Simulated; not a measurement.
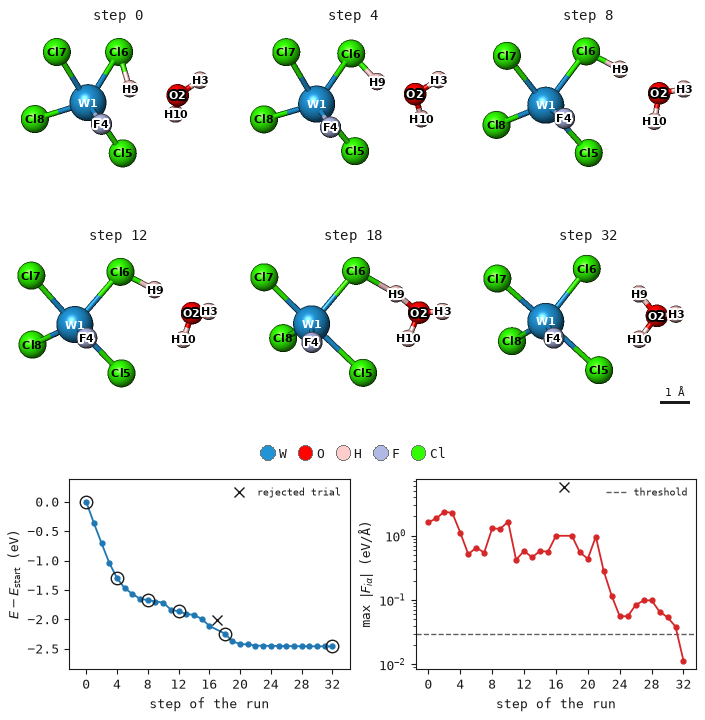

Frames of a relaxation of WH$_{3}$OCl$_{4}$F, marked on the history of the run. A ball-and-stick model, seen at a tilt.

The run was meant to prepare an end point of a later path (reaction) calculation, from a guessed geometry; whether the relaxed structure still is that end point isn't judged here.

All numbers below come from RHF/def2-SVP. (no spin polarisation; force threshold 0.03 eV/Å; at most 50 steps)

**Describe the path.**

After 31 accepted moves (32 points after the start) the energy has fallen by 2.459 eV. The largest force component goes from 1.6 to 0.011 eV/Å. The line search rejected the trial step at point 17 of the run, counted from 0. The atom that moves furthest after the best rigid fit is H9 (1.46 Å). By element the largest moves are H 1.46 Å, O 1.33 Å, Cl 1.06 Å, F 0.76 Å, W 0.51 Å. Near-neighbour distances that change, for instance: W1–H9 1.784 → 3.575 Å, O2–H9 2.077 → 0.982 Å, W1–O2 3.131 → 4.057 Å, Cl6–H9 1.402 → 2.089 Å. New bonds form, among them: O2–H9 (2.08 → 0.98 Å). Bonds break, among them: Cl6–H9 (1.40 → 2.09 Å). Bond angles that change, for instance: F4–W1–Cl6 132.0° → 113.4°, F4–W1–Cl8 124.7° → 137.5°, F4–W1–Cl5 90.9° → 84.4°. The run took 97 s on 4 threads of Arm Neoverse V1, on a shared host, peak memory 0.5 GiB. From step 0 to 4: H9 moves most (0.65 Å), energy −1.297 eV. From step 4 to 8: O2 moves most (0.62 Å), energy −0.374 eV. From step 8 to 12: H10 moves most (0.52 Å), energy −0.192 eV. From step 12 to 18: Cl8 moves most (0.66 Å), energy −0.378 eV. From step 18 to 32: H9 moves most (0.34 Å), energy −0.219 eV.

```
step  E − E(0), eV  largest force component, eV/Å      note
   0        0.0000                         1.6143          
   1       -0.3640                         1.8673          
   2       -0.7074                         2.3646          
   3       -1.0408                         2.2569          
   4       -1.2967                         1.1171          
   5       -1.4702                         0.5161          
   6       -1.5661                         0.6534          
   7       -1.6506                         0.5474          
   8       -1.6709                         1.3044          
   9       -1.6958                         1.2766          
  10       -1.7133                         1.6554          
  11       -1.8350                         0.4229          
  12       -1.8629                         0.5800          
  13       -1.9080                         0.4612          
  15       -1.9912                         0.5647          
  16       -2.1106                         0.9978          
  17       -2.0095                         5.6339  rejected
  18       -2.2404                         0.9986          
  19       -2.3733                         0.5525          
  20       -2.4192                         0.4386          
  22       -2.4456                         0.2806          
  23       -2.4485                         0.1159          
  24       -2.4505                         0.0561          
  25       -2.4525                         0.0561          
  26       -2.4542                         0.0838          
  27       -2.4563                         0.0987          
  29       -2.4579                         0.0661          
  30       -2.4587                         0.0541          
  31       -2.4588                         0.0387          
  32       -2.4590                         0.0114
```

Limits of the set-up: Hartree-Fock leaves out electron correlation.
